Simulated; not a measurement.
**Geometry relaxation, with input and output: NaI (charge +1)**

- system: NaI (Sodium Iodide), charge +1, multiplicity 2
- method: r2SCAN/def2-TZVP, UKS, core potentials def2-TZVP

The geometry was optimised with r2SCAN/def2-TZVP. Figures and captions count atoms from 1; the log counts them from 0 in places.

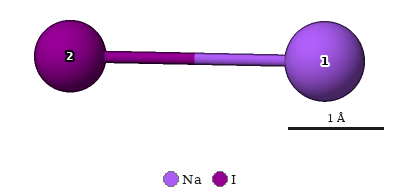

*The structure as given in the input (ball-and-stick view, seen at a tilt; atoms are numbered from 1 in the order of the input). Sticks mark near contacts.*

Bond lengths as drawn: I–Na 2.72 Å.

**Input**
```yaml
basis:
  gaussian:
    orbitals: def2-TZVP
crystal:
  periodic: [false, false, false]
  atoms:
    - {symbol: Na, position_ang: [-0.000000, -0.000000, 0.040115]}
    - {symbol: I, position_ang: [0.000000, 0.000000, 2.763005]}
total_charge: 1
magnetization:
  spin_polarized: true
  initial_magnetization: 1
hamiltonian:
  xc: {name: r2SCAN}
relax: {}
```

Run on 1 thread of Arm Neoverse V1, 24 GiB of memory available, shared host.

Launched with:
```bash
dft run input.yaml --threads 1 --pin off --max-ram 3480MiB --events-out events.jsonl --progress --plain --runs-dir runs
```

**The program's output**
```
The last accepted step is kept in runs//last_step.txt (removed where the run ends without a failure and the disk answers)
Functional definition: r2SCAN
  name "r2SCAN"
  parameter k0 = 0.174
  parameter k1 = 0.065
  parameter a1 = 4.9479
  exchange = r2scan_x(k0 = k0, k1 = k1, a1 = a1)
  correlation = r2scan_c
644 factors; their error is unknown
mean field evaluation 1: about -12511.9345 eV, gradient 1.8e1 eV
mean field evaluation 2: about -12512.6300 eV, gradient 1.7e1 eV
mean field evaluation 4: about -12513.4781 eV, gradient 5.6e-1 eV
mean field evaluation 8: about -12513.4656 eV, gradient 1.2e-2 eV
mean field evaluation 16: about -12512.6089 eV, gradient 7.0e0 eV
mean field evaluation 32: about -12512.9158 eV, gradient 5.7e-6 eV
mean field -12513.46559848 eV, -459.8613788127 hartree, gradient 2.3e-5 eV, S^2 0.754597; 7 other end points of the search recorded, 0 dependent functions left out
the calculation of the forces begins
reference -12513.46561647 eV, -459.8613794737 hartree; 18, 17 occupied and 64, 65 virtual orbitals, 644 factors
relax step   1: F+E_penalty+E_count = -12513.46559848 eV  Δ(F+E_penalty+E_count) = +0.000e0 eV  max|allowed force component| = 1.071e0 eV/Å  Δτ_max = 0.0000 Å  (135 SCF iters, accepted)
these checks for a lower state are left out or cut short: starts, cluster_reference, orbital_swaps, neighbouring_geometries, increment
644 factors; their error is unknown
mean field -12513.58251655 eV, -459.8656754723 hartree, gradient 9.3e-6 eV, S^2 0.754651; 0 other end points of the search recorded, 0 dependent functions left out
the calculation of the forces begins
reference -12513.58253486 eV, -459.8656761454 hartree; 18, 17 occupied and 64, 65 virtual orbitals, 644 factors
relax step   2: F+E_penalty+E_count = -12513.58251655 eV  Δ(F+E_penalty+E_count) = -1.169e-1 eV  max|allowed force component| = 4.715e-1 eV/Å  Δτ_max = 0.0784 Å  (36 SCF iters, accepted)
these checks for a lower state are left out or cut short: starts, cluster_reference, orbital_swaps, neighbouring_geometries, increment
644 factors; their error is unknown
mean field evaluation 64: about -12513.6345 eV, gradient 5.6e-3 eV
mean field -12513.62126726 eV, -459.8670995346 hartree, gradient 9.3e-6 eV, S^2 0.754696; 0 other end points of the search recorded, 0 dependent functions left out
the calculation of the forces begins
reference -12513.62128528 eV, -459.8671001967 hartree; 18, 17 occupied and 64, 65 virtual orbitals, 644 factors
relax step   3: F+E_penalty+E_count = -12513.62126726 eV  Δ(F+E_penalty+E_count) = -3.875e-2 eV  max|allowed force component| = 1.779e-1 eV/Å  Δτ_max = 0.0616 Å  (37 SCF iters, accepted)
these checks for a lower state are left out or cut short: starts, cluster_reference, orbital_swaps, neighbouring_geometries, increment
644 factors; their error is unknown
mean field -12513.62891751 eV, -459.8673806760 hartree, gradient 9.7e-6 eV, S^2 0.754754; 0 other end points of the search recorded, 0 dependent functions left out
the calculation of the forces begins
reference -12513.62893483 eV, -459.8673813128 hartree; 18, 17 occupied and 64, 65 virtual orbitals, 644 factors
relax step   4: F+E_penalty+E_count = -12513.62891751 eV  Δ(F+E_penalty+E_count) = -7.650e-3 eV  max|allowed force component| = 6.161e-2 eV/Å  Δτ_max = 0.0826 Å  (37 SCF iters, accepted)
these checks for a lower state are left out or cut short: starts, cluster_reference, orbital_swaps, neighbouring_geometries, increment
644 factors; their error is unknown
mean field -12513.63058174 eV, -459.8674418355 hartree, gradient 9.1e-6 eV, S^2 0.754735; 0 other end points of the search recorded, 0 dependent functions left out
the calculation of the forces begins
reference -12513.63059930 eV, -459.8674424810 hartree; 18, 17 occupied and 64, 65 virtual orbitals, 644 factors
relax step   5: F+E_penalty+E_count = -12513.63058174 eV  Δ(F+E_penalty+E_count) = -1.664e-3 eV  max|allowed force component| = 3.070e-3 eV/Å  Δτ_max = 0.0275 Å  (37 SCF iters, accepted)
644 factors; their error is unknown
mean field evaluation 96: about -12513.6306 eV, gradient 1.2e-1 eV
mean field evaluation 128: about -12513.1651 eV, gradient 8.0e-1 eV
```

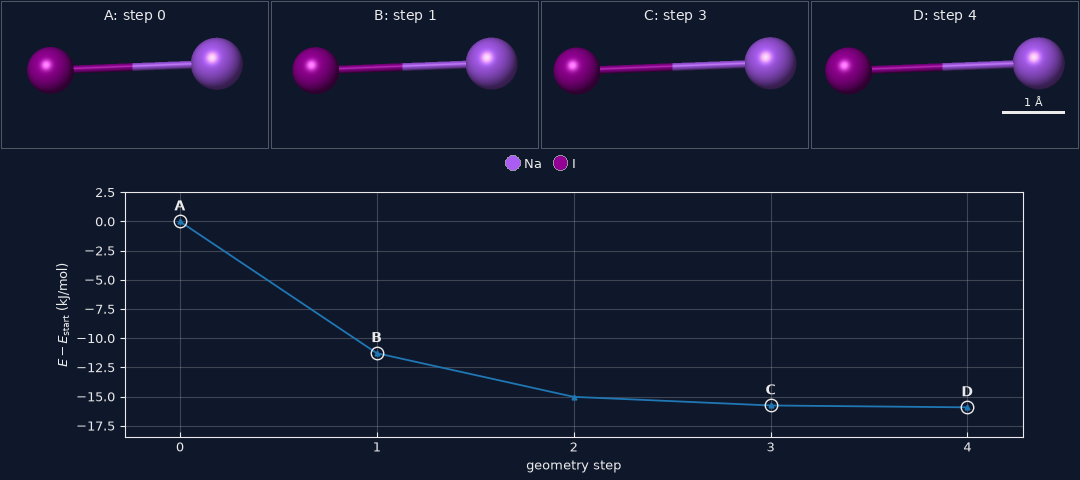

*Frames of the relaxation (ball-and-stick view, seen at a tilt) above the curves, on which the letters mark them (the first geometry is step 0 here and step 1 in the log).*

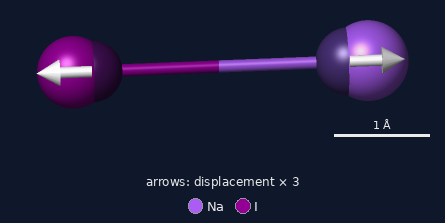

*Start (faint) and end (solid) with the displacements as white arrows, magnified 3 times (ball-and-stick view, seen at a tilt). The two geometries are laid on each other by the best rigid fit.*

The largest moves after the best rigid fit, 0.20 Å, are those of Na1 and I2. Largest moves by element: I 0.20 Å, Na 0.20 Å. Among the contacts that change: Na1–I2 2.723 → 3.113 Å. The energy falls by 15.9 kJ/mol in 4 geometry steps. Largest force component: 1.1 eV/Å at the start, 0.0031 eV/Å at the end. (Atoms are counted from 1 in the order of the input.)

```
mean field -12513.63058174 eV, -459.8674418355 hartree, gradient 2.6e-5 eV, S^2 0.754735; 7 other end points of the search recorded, 0 dependent functions left out
the calculation of the forces begins
reference -12513.63059930 eV, -459.8674424810 hartree; 18, 17 occupied and 64, 65 virtual orbitals, 644 factors
Total energy: -12513.63059930 eV, -459.8674424810 hartree
Atom 0 at    -0.000000    -0.000000    -0.154913 Å, force    -0.000000    -0.000000    -0.003070 eV/Å
Atom 1 at     0.000000     0.000000     2.958033 Å, force     0.000000    -0.000000     0.003070 eV/Å
Dipole moment:    -0.000000     0.000000    -2.076705 e Å
```

**Trajectory as extended XYZ (Å, eV, eV/Å), 5 frames, from step=1 to step=5**
```
2
Properties=species:S:1:pos:R:3:forces:R:3 step=1 energy=-12513.46560
Na    0.0000    0.0000    0.0401    0.0000   0.0000  -1.0713
I     0.0000    0.0000    2.7630    0.0000   0.0000   1.0713
2
Properties=species:S:1:pos:R:3:forces:R:3 step=2 energy=-12513.58252
Na    0.0000    0.0000   -0.0383    0.0000   0.0000  -0.4715
I     0.0000    0.0000    2.8414    0.0000   0.0000   0.4715
2
Properties=species:S:1:pos:R:3:forces:R:3 step=3 energy=-12513.62127
Na    0.0000    0.0000   -0.0998    0.0000   0.0000  -0.1779
I     0.0000    0.0000    2.9030    0.0000   0.0000   0.1779
2
Properties=species:S:1:pos:R:3:forces:R:3 step=4 energy=-12513.62892
Na    0.0000    0.0000   -0.1824    0.0000   0.0000   0.0616
I     0.0000    0.0000    2.9855    0.0000   0.0000  -0.0616
2
Properties=species:S:1:pos:R:3:forces:R:3 step=5 energy=-12513.63058
Na    0.0000    0.0000   -0.1549    0.0000   0.0000  -0.0031
I     0.0000    0.0000    2.9580    0.0000   0.0000   0.0031
```

**Summary**

```json
{"quantity": "outcome", "value": "converged"}
{"quantity": "total energy", "value": "−459.867442 hartree"}
{"quantity": "basis functions", "value": "82"}
{"quantity": "largest force", "value": "0.003 eV/Å"}
{"quantity": "⟨S²⟩", "value": "0.755"}
{"quantity": "SCF solution under orbital rotations", "value": "stable"}
{"quantity": "wall time", "value": "73 s"}
{"quantity": "peak memory", "value": "0.2 GiB"}
```
